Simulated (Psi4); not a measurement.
# Na₃H₃: excited-state calculation

Na₃H₃ ((NaH)3 ring), computed with TDA (PBE)/6-311+G**, RKS (Psi4 1.11).

The geometry comes from this level: GFN2-xTB.

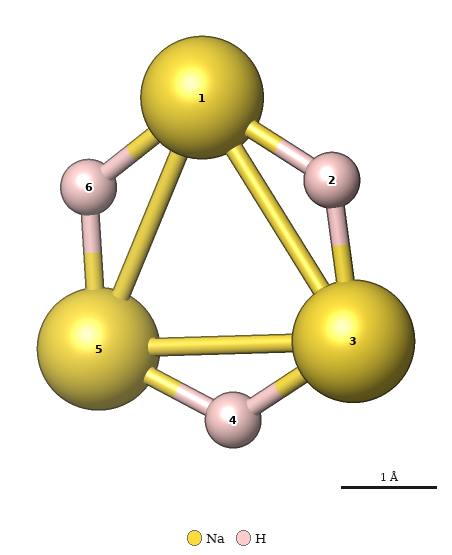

Fig. 1: The structure as given in the input (ball-and-stick view, seen at an oblique angle; atoms are numbered from 1 in the order of the input). Sticks mark near contacts. Bond lengths as drawn: H–Na 1.72 Å and Na–Na 3.04 Å.

**Input file (calc.inp)**
```python
memory 1.6 GB

molecule {
  0 1
  Na     0.69855616     1.96608996    -2.58397371
  H      3.01481237     0.41371774    -0.90924172
  Na     2.45180626    -1.55070926     1.61894727
  H     -0.66818826    -1.88103338     2.46497765
  Na    -3.15075926    -0.42428131     0.96092573
  H     -2.34622726     1.47621625    -1.55163522
  units au
  symmetry c1
}

set basis 6-311+G**
set puream true
set scf_type pk
set dft_radial_points 99
set dft_spherical_points 590
set save_jk true

from psi4.driver.procrouting.response.scf_response import tdscf_excitations
energy_value, wavefunction = energy("pbe", return_wfn=True)
states = tdscf_excitations(wavefunction, states=2, tda=True)
print_variables()
```

Machine: 1 thread of AMD EPYC (Zen 3), 16 GiB of memory available, shared host.

Run as:
```bash
psi4 calc.inp calc.out -n 1
```

**Output**
```
Psi4 1.11 release

   => Loading Basis Set <=

    Name: 6-311+G**
    Role: ORBITAL
    Keyword: BASIS

         ---------------------------------------------------------
                                   SCF
                              RKS Reference
                        1 Threads,   1525 MiB Core
         ---------------------------------------------------------

  ==> Geometry <==

    Molecular point group: c1
    Full point group: C1

    Geometry (in Bohr), charge = 0, multiplicity = 1:

       Center              X                  Y                   Z               Mass
    ------------   -----------------  -----------------  -----------------  -----------------
         NA           0.698677329155     1.968807631200    -2.582721618125    22.989769282000
         H            3.014933539155     0.416435411200    -0.907989628125     1.007825032230
         NA           2.451927429155    -1.547991588800     1.620199361875    22.989769282000
         H           -0.668067090845    -1.878315708800     2.466229741875     1.007825032230
         NA          -3.150638090845    -0.421563638800     0.962177821875    22.989769282000
         H           -2.346106090845     1.478933921200    -1.550383128125     1.007825032230

  Running in c1 symmetry.

  Rotational constants: A =      0.15217  B =      0.15210  C =      0.07607 [cm^-1]
  Rotational constants: A =   4561.93875  B =   4559.89436  C =   2280.46012 [MHz]
  Nuclear repulsion =   89.025038600166226

  Charge       = 0
  Multiplicity = 1
  Electrons    = 36
  Nalpha       = 18
  Nbeta        = 18

  ==> Algorithm <==

  SCF Algorithm Type is PK.
  DIIS enabled.
  MOM disabled.
  Fractional occupation disabled.
  Guess Type is SAD.
  Energy threshold   = 1.00e-06
  Density threshold  = 1.00e-06
  Integral threshold = 1.00e-12

  ==> Primary Basis <==

  Basis Set: 6-311+G**
    Blend: 6-311+G**
    Number of shells: 54
    Number of basis functions: 108
    Number of Cartesian functions: 111
    Spherical Harmonics?: true
    Max angular momentum: 2

  ==> DFT Potential <==

   => LibXC <=

    Version 7.1.2

   => Composite Functional: PBE <=

    PBE GGA Exchange-Correlation Functional

    Deriv               =              1
    GGA                 =           TRUE
    Meta                =          FALSE

    Exchange Hybrid     =          FALSE
    MP2 Hybrid          =          FALSE

   => Exchange Functionals <=

    1.0000     XC_GGA_X_PBE

   => Correlation Functionals <=

    1.0000     XC_GGA_C_PBE

   => LibXC Density Thresholds  <==

    XC_GGA_C_PBE:  1.00E-12
    XC_GGA_X_PBE:  1.00E-15

   => Molecular Quadrature <=

    Radial Scheme          =       TREUTLER
    Pruning Scheme         =           NONE
    Nuclear Scheme         =       TREUTLER

    Blocking Scheme        =         OCTREE
    BS radius alpha        =              1
    Pruning alpha          =              1
    Radial Points          =             99
    Spherical Points       =            590
    Total Points           =         333621
    Total Blocks           =           2611
    Max Points             =            256
    Max Functions          =            100
    Weights Tolerance      =       1.00E-15

  ==> Integral Setup <==

  Using in-core PK algorithm.
   Calculation information:
      Number of atoms:                   6
      Number of AO shells:              54
      Number of primitives:             93
      Number of atomic orbitals:       111
      Number of basis functions:       108

      Integral cutoff                 1.00e-12
      Number of threads:                 1

  Performing in-core PK
  Using 34650882 doubles for integral storage.
  We computed 997991 shell quartets total.
  Whereas there are 1103355 unique shell quartets.

  ==> DiskJK: Disk-Based J/K Matrices <==

    J tasked:                  Yes
    K tasked:                   No
    wK tasked:                  No
    Memory [MiB]:             1037
    Schwarz Cutoff:          1E-12

  Cached 12.5% of DFT collocation blocks in 0.104 [GiB].

  Minimum eigenvalue in the overlap matrix is 7.2550824931E-05.
  Reciprocal condition number of the overlap matrix is 8.2185868738E-06.
    Using symmetric orthogonalization.

  ==> Pre-Iterations <==

  SCF Guess: Superposition of Atomic Densities via on-the-fly atomic UHF (no occupation information).

   -------------------------
    Irrep   Nso     Nmo
   -------------------------
     A        108     108
   -------------------------
    Total     108     108
   -------------------------

  ==> Iterations <==

                        Total Energy        Delta E     RMS |[F,P]|

   @RKS iter SAD:  -487.81770711644583   -4.87818e+02   0.00000e+00
   @RKS iter   1:  -488.00642900971701   -1.88722e-01   4.36032e-03 ADIIS/DIIS
   @RKS iter   2:  -487.77850087341238    2.27928e-01   5.06932e-03 ADIIS/DIIS
   @RKS iter   3:  -488.22062253238272   -4.42122e-01   6.02686e-04 ADIIS/DIIS
   @RKS iter   4:  -488.22676651355795   -6.14398e-03   6.68595e-05 DIIS
   @RKS iter   5:  -488.22681073323270   -4.42197e-05   1.06276e-05 DIIS
   @RKS iter   6:  -488.22681197512441   -1.24189e-06   4.75879e-06 DIIS
   @RKS iter   7:  -488.22681205000072   -7.48763e-08   7.48426e-07 DIIS
  Energy and wave function converged.

  ==> Post-Iterations <==

   Electrons on quadrature grid:
      Ntotal   =   35.9999963812 ; deviation = -3.619e-06

    Orbital Energies [Eh]
    ---------------------

    Doubly Occupied:

       1A    -37.841846     2A    -37.841796     3A    -37.841751
       4A     -1.996754     5A     -1.996523     6A     -1.996490
       7A     -0.981526     8A     -0.979336     9A     -0.978908
      10A     -0.978873    11A     -0.978636    12A     -0.978609
      13A     -0.975338    14A     -0.975325    15A     -0.973631
      16A     -0.207996    17A     -0.158288    18A     -0.158273

    Virtual:

      19A     -0.019415    20A     -0.018371    21A     -0.018320
      22A     -0.018298    23A      0.009876    24A      0.009889
      25A      0.013502    26A      0.013506    27A      0.015241
      28A      0.016771    29A      0.016799    30A      0.016822
      31A      0.022158    32A      0.025628    33A      0.032074
      34A      0.032078    35A      0.034779    36A      0.034785
      37A      0.040265    38A      0.040293    39A      0.056071
      40A      0.057013    41A      0.063223    42A      0.063237
      43A      0.074497    44A      0.091428    45A      0.105826
      46A      0.105835    47A      0.113468    48A      0.122444
      49A      0.122456    50A      0.130118    51A      0.133257
      52A      0.133313    53A      0.188882    54A      0.188903
      55A      0.281949    56A      0.284699    57A      0.303559
      58A      0.303619    59A      0.381253    60A      0.381347
      61A      0.396455    62A      0.417072    63A      0.417178
      64A      0.439795    65A      0.443765    66A      0.446232
      67A      0.446278    68A      0.447434    69A      0.448328
      70A      0.448343    71A      0.496571    72A      0.512036
      73A      0.512098    74A      0.524637    75A      0.524759
      76A      0.655180    77A      0.656868    78A      0.657291
      79A      0.694654    80A      0.788415    81A      0.788827
      82A      1.472031    83A      1.536907    84A      1.561076
      85A      1.561292    86A      1.693234    87A      1.693411
      88A      1.868964    89A      1.869117    90A      2.005547
      91A      2.042058    92A      2.170517    93A      2.171517
      94A      2.604153    95A      2.672528    96A      2.672594
      97A      4.379378    98A      4.383603    99A      4.397433
     100A      4.397490   101A      4.536913   102A      4.537481
     103A      4.561494   104A      4.678582   105A      4.678791
     106A     95.789213   107A     95.909774   108A     95.909890

    Final Occupation by Irrep:
              A
    DOCC [    18 ]
    NA   [    18 ]
    NB   [    18 ]

  @RKS Final Energy:  -488.22681205000072

   => Energetics <=

    Nuclear Repulsion Energy =             89.0250386001662264
    One-Electron Energy =                -865.3747653805469326
    Two-Electron Energy =                 332.3531736224409201
    DFT Exchange-Correlation Energy =     -44.2302588920609310
    Empirical Dispersion Energy =           0.0000000000000000
    VV10 Nonlocal Energy =                  0.0000000000000000
    Total Energy =                       -488.2268120500007171

Computation Completed

Properties will be evaluated at   0.000000,   0.000000,   0.000000 [a0]

Properties computed using the SCF density matrix

 Multipole Moments:

 ------------------------------------------------------------------------------------
     Multipole            Electronic (a.u.)      Nuclear  (a.u.)        Total (a.u.)
 ------------------------------------------------------------------------------------

 L = 1.  Multiply by 2.5417464519 to convert [e a0] to [Debye]
 Dipole X            :         -0.0008903            0.0003937           -0.0004966
 Dipole Y            :         -0.0196962            0.0088301           -0.0108662
 Dipole Z            :         -0.0083254            0.0040682           -0.0042572
 Magnitude           :                                                    0.0116809

 ------------------------------------------------------------------------------------

	total time  =         14 seconds =       0.23 minutes

******************************************************************************************
**********                               WARNING                                **********
**********       The names of excited state variables changed between 1.5       **********
**********     and 1.6. For a quick solution, remove the symmetry specifier     **********
**********   from the variable name. For full details, see 'Notes on Psivars'   **********
**********                        in the documentation.                         **********
******************************************************************************************

         ---------------------------------------------------------
                         TDSCF excitation energies
         ---------------------------------------------------------

  ==> Options <==

     Residual threshold  : 1.0000e-04
     Initial guess       : denominators
     Reference           : RHF
     Solver type         : TDA (Davidson)

  ==> Requested Excitations <==

      2 singlet states with A symmetry

  ==> Seeking the lowest 2 singlet states with A symmetry

                         Generalized Davidson Solver

  ==> Options <==

    Max number of iterations        = 60
    Eigenvector tolerance           = 1.0000e-04
    Max number of expansion vectors = 400

  => Iterations <=
                           Max[D[value]]     Max[|R|]   # vectors
  DavidsonSolver iter   1:   1.40100e-01  1.82212e-02      8
  DavidsonSolver iter   2:   3.85136e-04  1.43550e-03     10
  DavidsonSolver iter   3:   7.27568e-06  9.91037e-04     12
  DavidsonSolver iter   4:   1.24054e-05  1.84131e-04     14
  DavidsonSolver iter   5:   1.31175e-08  4.11776e-05     15      Converged

******************************************************************************************
**********                               WARNING                                **********
**********  Length-gauge rotatory strengths are **NOT** gauge-origin invariant  **********
******************************************************************************************

                                    Excitation Energy         Total Energy        Oscillator Strength             Rotatory Strength
     #   Sym: GS->ES (Trans)        au              eV              au          au (length)    au (velocity)    au (length)    au (velocity)
    ---- -------------------- --------------- --------------- --------------- --------------- --------------- --------------- ---------------
     1        A->A (1 A)       0.13961         3.79892        -488.08720       0.0004          0.0003          0.0020          0.0015
     2        A->A (1 A)       0.13970         3.80133        -488.08712       0.0002          0.0002         -0.0051         -0.0042

Contributing excitations
Only contributions with abs(coeff) > 1.00e-01 will be printed:

Excited State    1 (1 A):   0.13961 au   326.37 nm f = 0.0004
  Sums of squares: Xssq =  1.000000e+00
     17a  ->  19a     0.152948 ( 2.339%)
     17a  ->  20a    -0.175174 ( 3.069%)
     17a  ->  21a    -0.417197 (17.405%)
     17a  ->  22a    -0.203216 ( 4.130%)
     18a  ->  19a    -0.714367 (51.032%)
     18a  ->  21a    -0.204436 ( 4.179%)
     18a  ->  22a     0.420873 (17.713%)

Excited State    2 (1 A):   0.13970 au   326.16 nm f = 0.0002
  Sums of squares: Xssq =  1.000000e+00
     17a  ->  19a    -0.965559 (93.230%)
     18a  ->  19a    -0.230540 ( 5.315%)

******************************************************************************************
**********                               WARNING                                **********
**********       The names of excited state variables changed between 1.5       **********
**********     and 1.6. For a quick solution, remove the symmetry specifier     **********
**********   from the variable name. For full details, see 'Notes on Psivars'   **********
**********                        in the documentation.                         **********
******************************************************************************************

  Variable Map:
  ----------------------------------------------------------------------------
  "CURRENT ENERGY"              =>    -488.226812050001
  "CURRENT REFERENCE ENERGY"    =>    -488.226812050001
  "DD SOLVATION ENERGY"         =>       0.000000000000
  "DFT FUNCTIONAL TOTAL ENERGY" =>    -488.226812050001
  "DFT TOTAL ENERGY"            =>    -488.226812050001
  "DFT VV10 ENERGY"             =>       0.000000000000
  "DFT XC ENERGY"               =>     -44.230258892061
  "GRID ELECTRONS ALPHA"        =>      17.999998190575
  "GRID ELECTRONS BETA"         =>      17.999998190575
  "GRID ELECTRONS TOTAL"        =>      35.999996381151
  "NUCLEAR REPULSION ENERGY"    =>      89.025038600166
  "ONE-ELECTRON ENERGY"         =>    -865.374765380547
  "PCM POLARIZATION ENERGY"     =>       0.000000000000
  "PE ENERGY"                   =>       0.000000000000
  "SCF ITERATION ENERGY"        =>    -488.226812050001
  "SCF ITERATIONS"              =>       7.000000000000
  "SCF TOTAL ENERGY"            =>    -488.226812050001
  "TWO-ELECTRON ENERGY"         =>     332.353173622441
  "XC GRID RADIAL POINTS"       =>      99.000000000000
  "XC GRID SPHERICAL POINTS"    =>     590.000000000000
  "XC GRID TOTAL POINTS"        =>  333621.000000000000

  Array Variable Map:
  ----------------------------------------------------------------------------
  "CURRENT DIPOLE"              =>      -0.000496630138 ... -0.004257169504 1 by 3
  "SCF DIPOLE"                  =>      -0.000496630138 ... -0.004257169504 1 by 3
  "SCF TOTAL ENERGIES"          =>    -487.817707116446 ... -488.226812050001 1 by 8

    Psi4 run time: 0:00:30.40
```

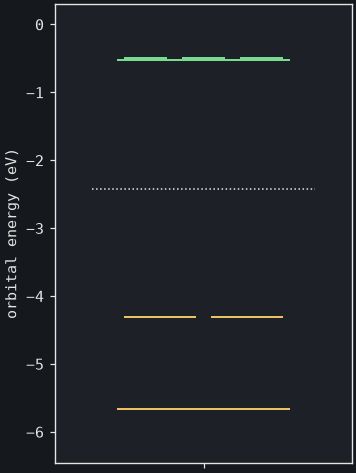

Fig. 2: Orbital energies near the frontier; the dotted line parts filled from empty levels, and levels within 0.02 eV of each other stand side by side. Highest filled −4.31 eV, lowest empty −0.53 eV, 3.78 eV apart.

**Key numbers**

| quantity | value |
| --- | --- |
| outcome | converged |
| total energy | −488.226812 hartree |
| basis functions | 108 |
| HOMO | −4.31 eV |
| LUMO | −0.53 eV |
| dipole moment | 0.03 D |
| lowest excitation | 3.80 eV |
| wall time | 32 s |
| peak memory | 0.6 GiB |
